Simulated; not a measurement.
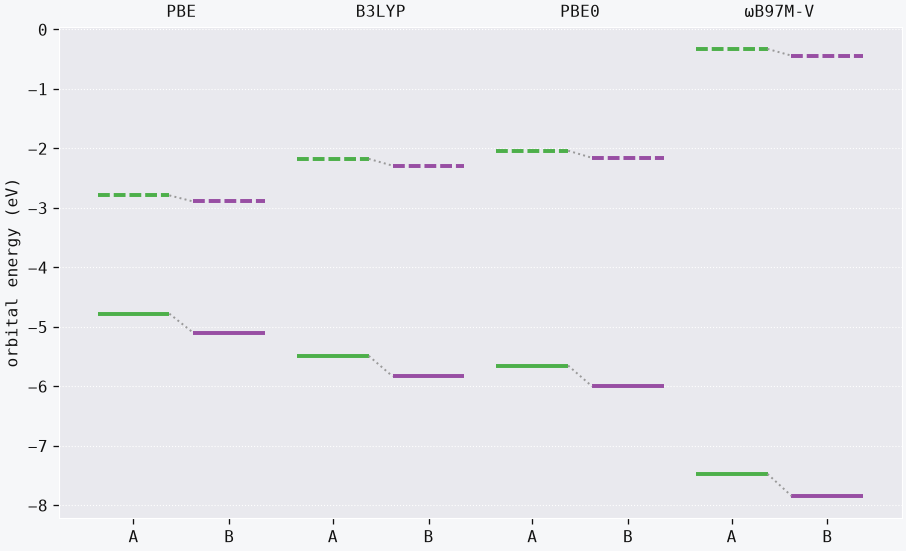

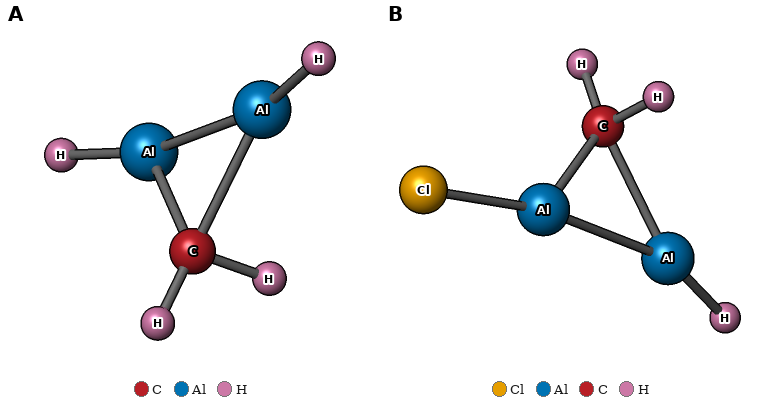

One change: A, CH₄Al₂ (SMILES [CH2]1[AlH][AlH]1), becomes B, CH₃Al₂Cl (SMILES [Cl][Al]1[CH2][AlH]1). H on Al is replaced by Cl. HOMO (solid) and LUMO (dashed) computed in def2-TZVPP at PBE0-D4/def2-TZVP geometries, both minima by their frequencies, gas phase.

Q: What does the change do to HOMO and LUMO?

A: PBE: the HOMO falls by 0.32 eV, the LUMO falls by 0.10 eV, and the separation goes from 1.99 to 2.21 eV. B3LYP: the HOMO falls by 0.35 eV, the LUMO falls by 0.12 eV, and the separation goes from 3.31 to 3.54 eV. PBE0: the HOMO falls by 0.35 eV, the LUMO falls by 0.12 eV, and the separation goes from 3.61 to 3.84 eV. ωB97M-V: the HOMO falls by 0.37 eV, the LUMO falls by 0.11 eV, and the separation goes from 7.15 to 7.40 eV.

Q: Do the functionals agree on the effect?

A: They agree on the direction for both levels; the HOMO shift lies between −0.37 and −0.32 eV and the LUMO shift between −0.12 and −0.10 eV, while the separations themselves differ by up to 5.2 eV between functionals.
